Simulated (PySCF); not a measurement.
NMR shielding calculation, with input and output: C4H13GeN

- system: C4H13GeN, SMILES CC(C)(C)[NH][GeH3]
- method: GIAO CAM-B3LYP/pcSseg-1 NMR shielding, non-relativistic, gas phase (PySCF 2.14.0)

The geometry comes from this level: GFN2-xTB. It belongs to a series of runs on one base structure; here: CAM-B3LYP/pcSseg-1; level_shift 0.1. Figures and captions count atoms from 1; the log counts them from 0 in places.

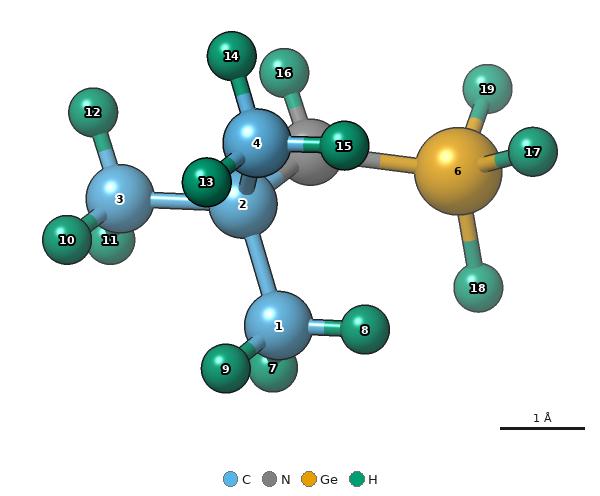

The input geometry (ball-and-stick view, seen at a tilt; atoms are numbered from 1 in the order of the input). Sticks mark near contacts.

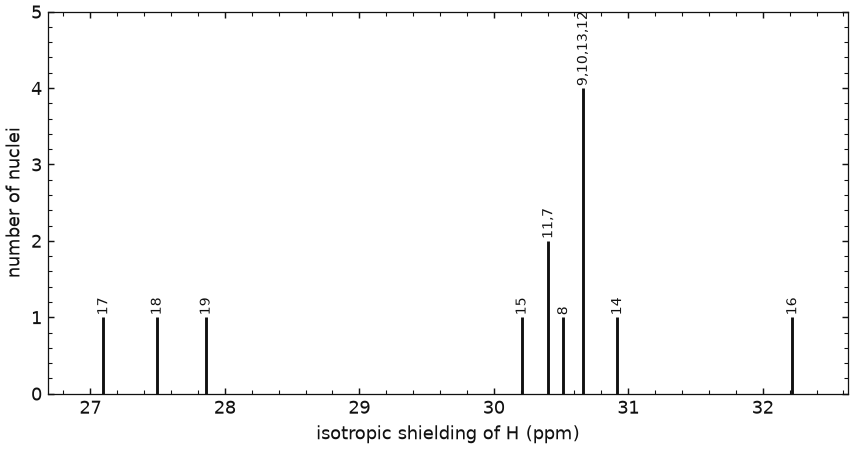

Isotropic shieldings of the hydrogen nuclei in this fixed geometry, labelled by atom number; shielding grows to the right, so chemical shift grows to the left. The least shielded is H17 (27.1 ppm), the most shielded H16 (32.2 ppm).

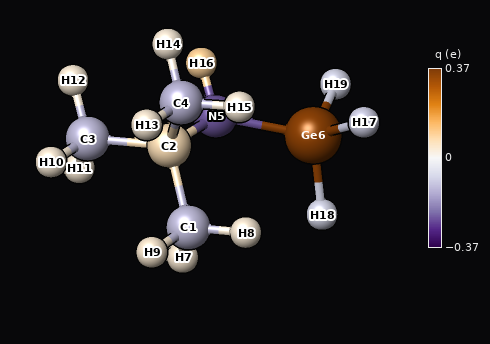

Hirshfeld charges, as the colour of each atom (ball-and-stick view, seen at a tilt; atoms are numbered from 1 in the order of the input). By element: C −0.12 to +0.07, N −0.24, Ge +0.35 and H −0.09 to +0.10 e.

The input and output of the run follow.

## Input
```
{"job": {"kind": "nmr", "xc": "CAM-B3LYP", "basis": "pcSseg-1", "pop": true, "scf": {"level_shift": 0.1}}, "charge": 0, "multiplicity": 1}
C     -0.117978    -0.516787     1.413041
C     -0.477241    -0.142677    -0.020717
C     -1.465652    -1.167484    -0.588588
C     -1.111349     1.253402    -0.046478
N      0.732406    -0.184639    -0.830866
Ge     2.366521     0.410430    -0.350898
H      0.380931    -1.482946     1.426109
H      0.556105     0.229702     1.832725
H     -1.010765    -0.568861     2.030917
H     -2.369282    -1.200606     0.014663
H     -1.009542    -2.154327    -0.595457
H     -1.740351    -0.907319    -1.608982
H     -2.011607     1.278633     0.562686
H     -1.373263     1.532952    -1.065668
H     -0.404109     1.984788     0.342601
H      0.502236     0.001770    -1.798201
H      2.441953     1.831837     0.156249
H      2.914418    -0.485889     0.712979
H      3.186766     0.297271    -1.593579
```

The first line tells a small driver script what to run in PySCF; the rest is the geometry in Å.

Run as:
```bash
OMP_NUM_THREADS=1 python <driver script> task.json out
```

## Output
```
final grid: 138704 points
cycle   1  E = -2291.6865419553  dE = -9.110e-02  |g| = 9.083e-01  |ddm| = 3.698e+00
cycle   2  E = -2291.7057786859  dE = -1.924e-02  |g| = 7.900e-01  |ddm| = 7.891e-01
cycle   3  E = -2291.7636776678  dE = -5.790e-02  |g| = 4.785e-02  |ddm| = 3.678e-01
cycle   4  E = -2291.7640472464  dE = -3.696e-04  |g| = 2.204e-02  |ddm| = 4.958e-02
cycle   5  E = -2291.7641613369  dE = -1.141e-04  |g| = 2.607e-03  |ddm| = 1.750e-02
cycle   6  E = -2291.7641638992  dE = -2.562e-06  |g| = 1.089e-03  |ddm| = 6.107e-03
cycle   7  E = -2291.7641642381  dE = -3.390e-07  |g| = 3.415e-04  |ddm| = 1.761e-03
cycle   8  E = -2291.7641642714  dE = -3.321e-08  |g| = 1.030e-04  |ddm| = 6.728e-04
cycle   9  E = -2291.7641642766  dE = -5.221e-09  |g| = 2.825e-05  |ddm| = 3.142e-04
cycle  10  E = -2291.7641642771  dE = -5.666e-10  |g| = 1.400e-05  |ddm| = 9.769e-05
level shift removed, Fock matrix diagonalised once more
converged SCF energy = -2291.7641642771

GIAO shielding tensors (ppm)
atom      isotropic    diamagn.    paramagn.     s11        s22        s33       span
  0 C      152.782     248.917     -96.135    137.302    141.849    179.194     41.891
  1 C      133.974     239.271    -105.297    118.400    128.308    155.215     36.814
  2 C      148.000     246.005     -98.006    127.206    132.088    184.706     57.500
  3 C      150.481     247.625     -97.144    127.776    139.932    183.735     55.958
  4 N      220.300     325.608    -105.308    174.216    197.538    289.146    114.930
  5 Ge    1493.365    2755.443   -1262.078   1365.461   1455.955   1658.681    293.220
  6 H       30.419      32.037      -1.618     27.065     28.346     35.844      8.780
  7 H       30.518      32.612      -2.095     26.381     30.383     34.789      8.408
  8 H       30.625      31.586      -0.962     26.876     28.304     36.694      9.818
  9 H       30.657      30.841      -0.184     26.826     28.041     37.103     10.278
 10 H       30.393      30.689      -0.296     27.054     28.306     35.820      8.765
 11 H       30.705      31.263      -0.558     27.470     28.460     36.186      8.716
 12 H       30.670      31.467      -0.796     26.858     28.004     37.149     10.292
 13 H       30.918      31.820      -0.902     28.167     28.226     36.361      8.194
 14 H       30.208      31.906      -1.697     26.245     29.672     34.709      8.463
 15 H       32.221      35.661      -3.441     22.124     32.579     41.959     19.836
 16 H       27.097      29.458      -2.361     19.835     22.954     38.501     18.666
 17 H       27.495      29.770      -2.274     20.253     23.782     38.450     18.197
 18 H       27.859      29.210      -1.350     20.983     22.931     39.663     18.680
```

## Key numbers

```tsv
quantity	value
outcome	converged
total energy	−2291.764164 hartree
HOMO	−7.85 eV
LUMO	1.79 eV
dipole moment	0.91 D
isotropic shielding, C	134.0 to 152.8 ppm
isotropic shielding, N	220.3 ppm
isotropic shielding, Ge	1493.4 ppm
isotropic shielding, H	27.1 to 32.2 ppm
hardware	1 CPU thread, shared host
wall time	43 s
peak memory	1 GiB
```

## Remarks

Settings chosen away from the usual ones: CAM-B3LYP/pcSseg-1; level_shift 0.1. Spin–orbit coupling is left out, which matters for the heavy atoms.

Hardware used: one thread of Arm Neoverse V1. The machine was shared with other jobs.
